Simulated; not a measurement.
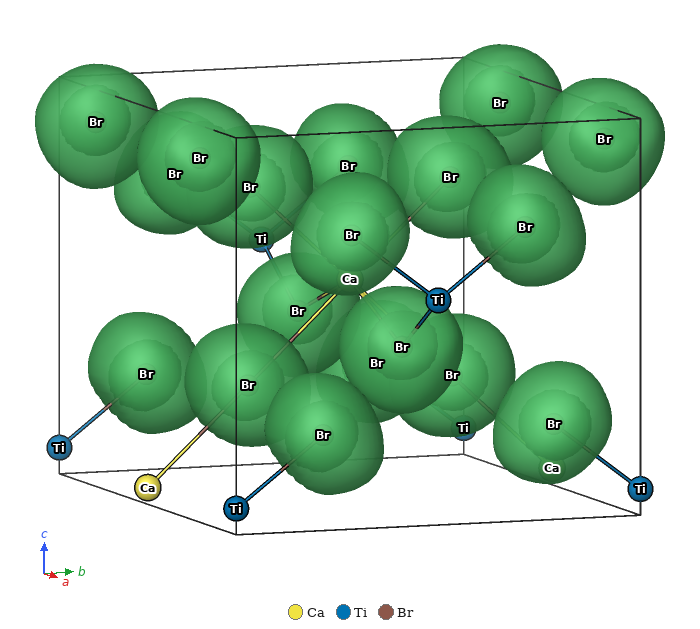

*CaTiBr6. Isosurface of the electron localisation function at 0.8 (green), seen slightly off an axis. Core shells and regions of very low density are left out. Sticks mark near contacts.*

Space group Amm2 (the run itself found Cm); a cell that goes back to a database of computed crystals (as listed there, or changed since), not necessarily the ambient phase; started from the MoWO6-8 prototype, which need not be the ambient phase; computed without spin polarisation.

These are results of DFT, r2SCAN+rVV10, plane waves, PAW, not measurements.

Core electrons are frozen (PAW), and the valence fields are smoothed inside the atomic spheres.

### Where are the electrons localised?

The ELF exceeds this value in twelve regions wrapped around Br (the valence shell of each), counted in one cell of 16 atoms. Regions shared between cells count once.

Values along some short contacts:
Ti–Br (2.29 Å): the ELF is about 0.55 at the midpoint. Ca–Br (2.86 Å): the ELF is about 0.35 at the midpoint (a largely ionic contact).

Timing: the r2SCAN+rVV10 single point behind this (8 atoms in its input) took 77 s (wall time) on 4 threads of Arm Neoverse V1, with a peak memory of 1.7 GiB. Command: `dft run input.yaml --threads 4 --pin off --max-ram 4608MiB --backend cpu --events-out ev --progress --plain --runs-dir out`. The host was shared with other jobs. The program was a development build.
